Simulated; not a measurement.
**CH3AlOS: phonon calculation**

System: CH3AlOS, SMILES [AlH2][O]C=S.
Method: RKS PBE0/cc-pVDZ.

It belongs to a series of runs on one base structure; here: vibrations at the highest image of the band. Figures and captions count atoms from 1; the log counts them from 0 in places.

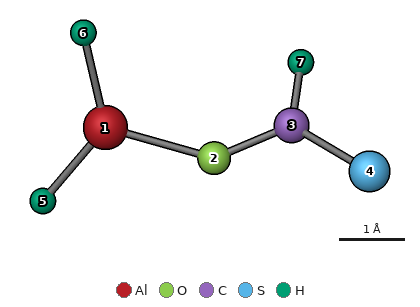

The structure as given in the input (ball-and-stick view, seen on its broad side; atoms are numbered from 1 in the order of the input). Sticks mark near contacts. Bond lengths as drawn: Al–H 1.58 Å, Al–O 1.76 Å, C–H 1.11 Å, C–O 1.32 Å and C–S 1.63 Å.

Input
```yaml
crystal:
  periodic: [false, false, false]
  atoms:
    - { symbol: Al, position_ang: [-1.155175, 0.840207, 0.394087] }
    - { symbol: O, position_ang: [-0.17724, -0.449709, -0.294198] }
    - { symbol: C, position_ang: [1.084642, -0.809834, -0.446238] }
    - { symbol: S, position_ang: [1.646057, -2.329267, -0.303504] }
    - { symbol: H, position_ang: [-2.687634, 0.733149, 0.034559] }
    - { symbol: H, position_ang: [-0.410464, 1.923569, 1.278078] }
    - { symbol: H, position_ang: [1.761114, 0.023786, -0.708485] }
basis:
  gaussian: { orbitals: cc-pVDZ }
hamiltonian:
  xc: pbe0
phonons: {}
```

Machine: 1 thread of Arm Neoverse V2, 24 GiB of memory available, shared host.

Launch command:
```bash
dft run input.yaml --threads 1 --pin off --max-ram 2048MiB --backend cpu --events-out ev --progress --plain --runs-dir out
```

The program's output
```
Engine: dft, aarch64-unknown-linux-gnu
Functional definition: PBE0
  parameter a = 0.25
  parameter kappa = 0.804
  parameter beta = 0.06672455060314922
  exchange = (1 - a)*pbe_x(kappa = kappa, mu = beta*pi^2/3) + a*exact_x
  correlation = pbe_c(beta = beta)
862 factors; integrals over basis functions are off by at most 3.8e-4 eV
mean field evaluation 1: about -20551.8847 eV, gradient 4.0e1 eV
mean field evaluation 2: about -20542.5896 eV, gradient 7.9e1 eV
mean field evaluation 4: about -20554.9873 eV, gradient 3.9e0 eV
mean field evaluation 8: about -20555.0672 eV, gradient 3.5e-1 eV
mean field evaluation 16: about -20555.0675 eV, gradient 1.3e-5 eV
mean field -20555.06752622 eV, -755.3847988634 hartree, gradient 1.3e-5 eV, S^2 0.000000; 0 other end points of the search recorded, 0 dependent functions left out
the calculation of the forces begins
reference -20555.06755776 eV, -755.3848000223 hartree; 23, 23 occupied and 56, 56 virtual orbitals, 862 factors
these checks for a lower state are left out or cut short: stability, starts, cluster_reference, orbital_swaps, neighbouring_geometries, increment
862 factors; integrals over basis functions are off by at most 3.8e-4 eV
mean field -20555.06744519 eV, -755.3847958858 hartree, gradient 2.6e-6 eV, S^2 0.000000; 0 other end points of the search recorded, 0 dependent functions left out
[... from here on the field's lines of each further geometry are left out, up to the last ...]
the calculation of the forces begins
reference -20555.06754697 eV, -755.3847996259 hartree; 23, 23 occupied and 56, 56 virtual orbitals, 862 factors
these checks for a lower state are left out or cut short: stability, starts, cluster_reference, orbital_swaps, neighbouring_geometries, increment
862 factors; integrals over basis functions are off by at most 3.8e-4 eV
mean field -20555.06751457 eV, -755.3847984352 hartree, gradient 3.0e-6 eV, S^2 0.000000; 0 other end points of the search recorded, 0 dependent functions left out
the calculation of the forces begins
reference -20555.06754610 eV, -755.3847995940 hartree; 23, 23 occupied and 56, 56 virtual orbitals, 862 factors
WARN: phonons: modes at or below zero, which the zero-point energy, F, S and C_V leave out: 1, the lowest at -77.99 cm⁻¹. A minimum has none, and a first-order saddle one
Total energy: -20555.06755776 eV, -755.3848000223 hartree
Atom 0 at    -1.155175     0.840207     0.394087 Å, force     0.000147    -0.000503    -0.000021 eV/Å
Atom 1 at    -0.177240    -0.449709    -0.294198 Å, force     0.000709     0.001066    -0.000589 eV/Å
Atom 2 at     1.084642    -0.809834    -0.446238 Å, force    -0.000880    -0.000521     0.000309 eV/Å
Atom 3 at     1.646057    -2.329267    -0.303504 Å, force    -0.000081    -0.000256    -0.000011 eV/Å
Atom 4 at    -2.687634     0.733149     0.034559 Å, force    -0.000037    -0.000319     0.000273 eV/Å
Atom 5 at    -0.410464     1.923569     1.278078 Å, force    -0.000063     0.000295    -0.000120 eV/Å
Atom 6 at     1.761114     0.023786    -0.708485 Å, force     0.000206     0.000238     0.000158 eV/Å
Dipole moment:    -0.332634     0.743463     0.096316 e Å
Vibrations: -77.99 100.92 147.87 395.13 533.38 604.42 710.50 758.04 915.97 1044.01 1322.56 1416.10 1935.85 1972.03 3070.35 cm⁻¹, zero-point energy 0.925363 eV
```

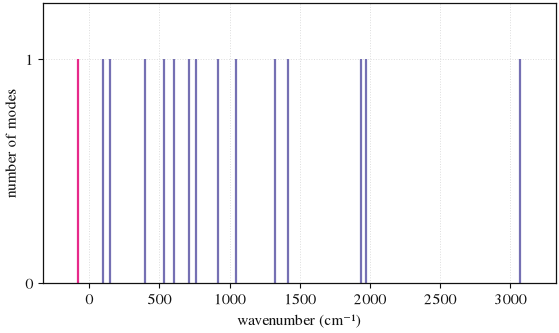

Harmonic vibrational wavenumbers from the force constants; neighbouring modes closer than 14 cm⁻¹ are counted in one stick, and imaginary ones are drawn at negative wavenumbers. 15 modes from 78i to 3070 cm⁻¹, 1 imaginary beyond 8i (78i cm⁻¹): not a clean minimum; so soft a mode can be a shallow saddle, an incomplete relaxation or noise of the force constants.

Results in brief

| quantity | value |
| --- | --- |
| outcome | converged |
| total energy | −20555.0676 eV |
| mean-field energy | −20555.0676 eV |
| largest force (length of the vector) | 0.001 eV/Å |
| wall time | 73 s |
| peak memory | 0.15 GiB |
